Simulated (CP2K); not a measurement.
# GaNH3 (SMILES [NH2][GaH]) at UB3LYP/6-31G(d) (spherical functions)

What is the vertical ionisation energy of GaNH3 at UB3LYP/6-31G* (spherical functions)? 

The calculation is run with CP2K 2026.2.

8 further runs of the same task are left out: 7 that didn't finish, 1 set aside as unsound or not needed. Runs told in other sessions of the task aren't counted.

### Step 1. Starting point

The species is GaNH3 (5 atoms), meant as a doublet with charge 0. As SMILES, `[NH2][GaH]`. The shape is that of a PBE0-D4/def2-TZVP optimisation. This is one conformer, not always the lowest.

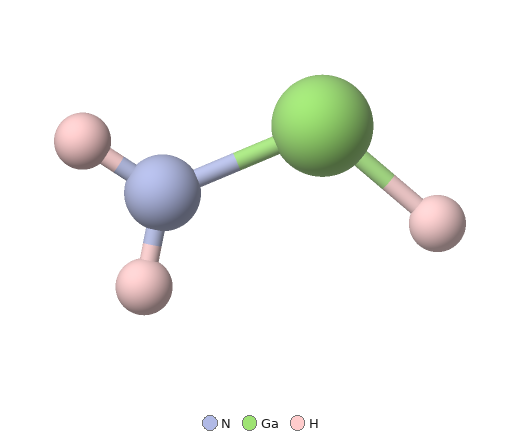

The structure, seen from a chosen angle (nitrogen light blue, gallium green, hydrogen pink).

### Step 2. The energy at UB3LYP/6-31G(d) (spherical functions)

The input, molecule.xyz:

```xyz
5

N     -0.211900    -0.684000     0.064700
Ga     0.815500     0.782900     0.417000
H     -0.946800    -0.701300    -0.625100
H     -0.115200    -1.569300     0.532000
H      0.508200     2.097900    -0.430100
```

The input, job.inp:

```
&GLOBAL
   PROJECT job
   RUN_TYPE ENERGY
   PRINT_LEVEL MEDIUM
&END GLOBAL

&FORCE_EVAL
   METHOD QUICKSTEP
   &DFT
      BASIS_SET_FILE_NAME ./6_31gs.basis
      POTENTIAL_FILE_NAME POTENTIAL
      CHARGE 0
      MULTIPLICITY 2
      SPIN_POLARIZED T
      ! Quickstep
      &QS
         METHOD GAPW
         EPS_DEFAULT 1.0E-10
      &END QS
      &MGRID
         CUTOFF 280
         REL_CUTOFF 50
         NGRIDS 4
      &END MGRID
      ! cluster boundary conditions
      &POISSON
         PERIODIC NONE
         POISSON_SOLVER MULTIPOLE
      &END POISSON
      &SCF
         SCF_GUESS ATOMIC
         EPS_SCF 1.0E-06
         MAX_SCF 60
         ADDED_MOS 3
         &DIAGONALIZATION
            ALGORITHM STANDARD
         &END DIAGONALIZATION
         &MIXING
            METHOD DIRECT_P_MIXING
            ALPHA 0.4
         &END MIXING
      &END SCF
      ! functional
      &XC
         &XC_FUNCTIONAL
            &HYB_GGA_XC_B3LYP
            &END HYB_GGA_XC_B3LYP
         &END XC_FUNCTIONAL
         &HF
            FRACTION 0.2
            &SCREENING
               EPS_SCHWARZ 1.0E-10
               SCREEN_ON_INITIAL_P F
            &END SCREENING
            &INTERACTION_POTENTIAL
               POTENTIAL_TYPE COULOMB
            &END INTERACTION_POTENTIAL
            &MEMORY
               MAX_MEMORY 1050
            &END MEMORY
         &END HF
      &END XC
      ! extra output
      &PRINT
         &MOMENTS
            PERIODIC F
            REFERENCE COM
            MAX_MOMENT 1
         &END MOMENTS
         &MO ON
            ENERGIES T
            OCCUPATION_NUMBERS T
            NDIGITS 6
            &EACH
               QS_SCF 0
            &END EACH
            ADD_LAST NUMERIC
         &END MO
         &LOWDIN ON
         &END LOWDIN
         &HIRSHFELD OFF
         &END HIRSHFELD
      &END PRINT
   &END DFT
   ! atoms, cell and kinds
   &SUBSYS
      ! vacuum box
      &CELL
         ABC [angstrom] 8.8 10.7 8.2
         PERIODIC NONE
      &END CELL
      &TOPOLOGY
         COORD_FILE_NAME molecule.xyz
         COORD_FILE_FORMAT XYZ
         &CENTER_COORDINATES
         &END CENTER_COORDINATES
      &END TOPOLOGY
      &KIND N
         BASIS_SET 6-31Gs
         POTENTIAL ALL
         LEBEDEV_GRID 194
         RADIAL_GRID 100
      &END KIND
      &KIND Ga
         BASIS_SET 6-31Gs
         POTENTIAL ALL
         LEBEDEV_GRID 194
         RADIAL_GRID 100
      &END KIND
      &KIND H
         BASIS_SET 6-31Gs
         POTENTIAL ALL
         LEBEDEV_GRID 194
         RADIAL_GRID 100
      &END KIND
   &END SUBSYS
&END FORCE_EVAL
```

On the command line:

```console
OMP_NUM_THREADS=1 cp2k.psmp -i job.inp > job.out 2>&1
```

What it wrote:

```text
CP2K| version string:                                       CP2K version 2026.2
[...]
 GLOBAL| Method name                                                        CP2K
[...]
 GLOBAL| Run type                                                         ENERGY
[...]
 DFT| Spin unrestricted (spin-polarized) Kohn-Sham calculation               UKS
 DFT| Multiplicity                                                             2
[...]
 DFT| Charge                                                                   0
[...]
 FUNCTIONAL| HYB_GGA_XC_B3LYP:
[...]
 QS| Method:                                                                GAPW
[...]
 QS| Density cutoff [a.u.]:                                                140.0
[...]
 QS| Relative density cutoff [a.u.]:                                        25.0
[...]
                             - Atoms:                                          5
[...]
                             - Spherical basis functions:                     52
[...]
 Number of electrons:                                                         21
[...]
     1 P_Mix/Diag. 0.40E+00    5.8     0.49388159     -1981.3379034851 -1.98E+03
[...]
    21 DIIS/Diag.  0.49E-04    2.3     0.00000090     -1981.1443725275  5.37E-08
  *** SCF run converged in    21 steps ***
[...]
  Overlap energy of the core charge distribution:               0.00000067343328
  Self energy of the core charge distribution:               -605.28221269060282
  Core Hamiltonian energy:                                  -1492.64325422100001
  Hartree energy:                                             130.16474092787487
  Exchange-correlation energy:                                -12.93609506444665
  Hartree-Fock Exchange energy:                               -16.21168787530811
[...]
  Ideal and single determinant S**2 :                    0.750000       0.752920
[...]
                     Mulliken Population Analysis
 #  Atom  Element  Kind  Atomic population (alpha,beta) Net charge  Spin moment
       1     N        1         3.907151     3.875607    -0.782758     0.031544
       2     Ga       2        15.841315    15.070184     0.088502     0.771131
       3     H        3         0.343263     0.324662     0.332075     0.018600
       4     H        3         0.331625     0.339479     0.328896    -0.007855
       5     H        3         0.576647     0.390067     0.033285     0.186580
 # Total charge and spin       21.000000    20.000000    -0.000000     1.000000
[...]
  Dipole moment [Debye]
    X= -0.7350634E+00 Y= -0.1029637E+01 Z= -0.2379298E+00  Total=      1.2872765
 ENERGY| Total FORCE_EVAL ( QS ) energy [hartree]          -1981.144372527515316
[...]
```

Wall time 53 s (1 thread of Arm Neoverse V1, shared host); peak memory 0.58 GiB.

### Step 3. The singlet cation

molecule.xyz is that of step 2.

The input, run.inp:

```
&FORCE_EVAL
  METHOD QS
  &DFT
    BASIS_SET_FILE_NAME ./6_31gs.basis
    POTENTIAL_FILE_NAME POTENTIAL
    CHARGE 1
    &QS
      METHOD GAPW
      EPS_DEFAULT 1.0E-10
    &END
    &MGRID
      CUTOFF 280
      REL_CUTOFF 50
      NGRIDS 4
    &END
    &POISSON
      PERIODIC NONE
      POISSON_SOLVER MULTIPOLE
    &END
    &SCF
      SCF_GUESS ATOMIC
      EPS_SCF 1.0E-07
      MAX_SCF 150
      ADDED_MOS 3
      &DIAGONALIZATION
        ALGORITHM STANDARD
      &END
      &MIXING
        METHOD DIRECT_P_MIXING
        ALPHA 0.4
      &END
    &END
    &XC
      &XC_FUNCTIONAL
        &HYB_GGA_XC_B3LYP
        &END
      &END
      &HF
        FRACTION 0.2
        &SCREENING
          EPS_SCHWARZ 1.0E-10
        &END
        &MEMORY
          MAX_MEMORY 1050
        &END
      &END
    &END
    &PRINT
      &MOMENTS
        PERIODIC F
        REFERENCE COM
        MAX_MOMENT 1
      &END
      &MO ON
        ENERGIES T
        OCCUPATION_NUMBERS T
        NDIGITS 6
        &EACH
          QS_SCF 0
        &END
        ADD_LAST NUMERIC
      &END
      &LOWDIN ON
      &END
      &HIRSHFELD OFF
      &END
    &END
  &END
  &SUBSYS
    &CELL
      ABC 8.8 10.7 8.2
      PERIODIC NONE
    &END
    &TOPOLOGY
      COORD_FILE_NAME molecule.xyz
      COORD_FILE_FORMAT XYZ
      &CENTER_COORDINATES
      &END
    &END
    &KIND N
      BASIS_SET 6-31Gs
      POTENTIAL ALL
      LEBEDEV_GRID 194
      RADIAL_GRID 100
    &END
    &KIND Ga
      BASIS_SET 6-31Gs
      POTENTIAL ALL
      LEBEDEV_GRID 194
      RADIAL_GRID 100
    &END
    &KIND H
      BASIS_SET 6-31Gs
      POTENTIAL ALL
      LEBEDEV_GRID 194
      RADIAL_GRID 100
    &END
  &END
&END
&GLOBAL
  PROJECT_NAME run
  RUN_TYPE ENERGY
  PRINT_LEVEL MEDIUM
&END
```

On the command line:

```console
OMP_NUM_THREADS=1 cp2k.psmp -i run.inp > run.out 2>&1
```

What it wrote:

```text
CP2K| version string:                                       CP2K version 2026.2
[...]
 GLOBAL| Method name                                                        CP2K
[...]
 GLOBAL| Run type                                                         ENERGY
[...]
 DFT| Spin restricted Kohn-Sham (RKS) calculation                            RKS
 DFT| Multiplicity                                                             1
[...]
 DFT| Charge                                                                   1
[...]
 FUNCTIONAL| HYB_GGA_XC_B3LYP:
[...]
 QS| Method:                                                                GAPW
[...]
 QS| Density cutoff [a.u.]:                                                140.0
[...]
 QS| Relative density cutoff [a.u.]:                                        25.0
[...]
                             - Atoms:                                          5
[...]
                             - Spherical basis functions:                     52
[...]
 Number of electrons:                                                         40
[...]
     1 P_Mix/Diag. 0.40E+00    4.8     0.49840432     -1952.4840873808 -1.95E+03
[...]
    16 DIIS/Diag.  0.14E-06    1.3     0.00000009     -1980.8494765946  2.27E-13
  *** SCF run converged in    16 steps ***
[...]
  Overlap energy of the core charge distribution:               0.00000067343328
  Self energy of the core charge distribution:               -605.28221269060282
  Core Hamiltonian energy:                                  -1492.96769596079730
  Hartree energy:                                             130.47063698723431
  Exchange-correlation energy:                                -12.69788533228672
  Hartree-Fock Exchange energy:                               -16.15582976702901
[...]
                     Mulliken Population Analysis
 #  Atom  Element  Kind  Atomic population                           Net charge
       1     N        1          7.711055                             -0.711055
       2     Ga       2         30.341565                              0.658435
       3     H        3          0.583816                              0.416184
       4     H        3          0.601758                              0.398242
       5     H        3          0.761806                              0.238194
 # Total charge                             40.000000                  1.000000
[...]
  Dipole moment [Debye]
    X=  0.4970234E+00 Y= -0.2270341E+00 Z=  0.5697174E+00  Total=      0.7894015
 ENERGY| Total FORCE_EVAL ( QS ) energy [hartree]          -1980.849476594563839
[...]
```

It took 25 s on 1 thread of Arm Neoverse V1, shared host; peak memory 0.48 GiB.

### Step 4. Summary of results

Level: UB3LYP/6-31G* (spherical functions).

| quantity | value |
| --- | --- |
| doublet GaNH3: total energy | -1981.14437 Eh |
| doublet GaNH3: dipole moment | 1.29 D |
| doublet GaNH3: HOMO energy (highest over α and β) | -5.31 eV |
| doublet GaNH3: LUMO energy (lowest over α and β) | -2.69 eV |
| doublet GaNH3: ⟨S²⟩ | 0.753 |
| singlet cation: total energy | -1980.84948 Eh |
| singlet cation: HOMO energy | -13.20 eV |
| singlet cation: LUMO energy | -10.70 eV |
| singlet cation: HOMO–LUMO gap | 2.50 eV |
| vertical ionisation energy (to the singlet cation) | 8.025 eV |

What this shows: The vertical ionisation energy comes to 8.02 eV (185 kcal/mol). Only the singlet of the ionised species was computed; a triplet could lie lower.
